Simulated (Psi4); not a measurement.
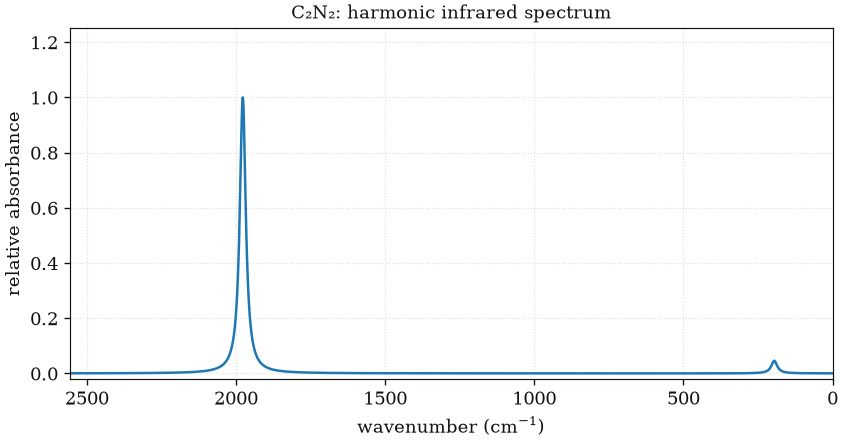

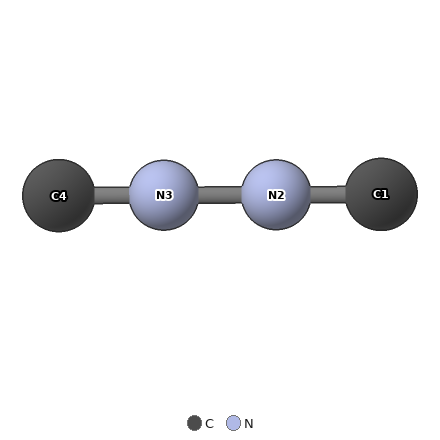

Infrared spectrum of C₂N₂ (bisisocyanide), SMILES [C-]#[N+][N+]#[C-]. Unscaled harmonic wavenumbers and double-harmonic intensities, BP86/cc-pVTZ with Psi4 1.11, at a geometry relaxed at this level, isolated molecule. Modes within 2 cm⁻¹ of each other count as one line, with their intensities summed. Lorentzian lines of 24 cm⁻¹ full width. Close modes add up in the curve.

Question: Which lines are the most intense?

Answer: 1977.6 cm⁻¹ (247.4 km/mol) and 195.6 cm⁻¹ (11.3 km/mol).

Question: List the modes.

Answer:
```tsv
cm⁻¹	km/mol
195.6 (×2)	11.3
365.4 (×2)	0.0
938.5	0.0
1977.6	247.4
2172.0	0.0
```

The Psi4 run behind this (4 atoms in its input) needed 94 s (wall time) on one thread of AMD EPYC 7B13 (Zen 3). Command: `psi4 -i calc.in -o calc.out -n 1`. The host was shared with other jobs, which can slow a run.
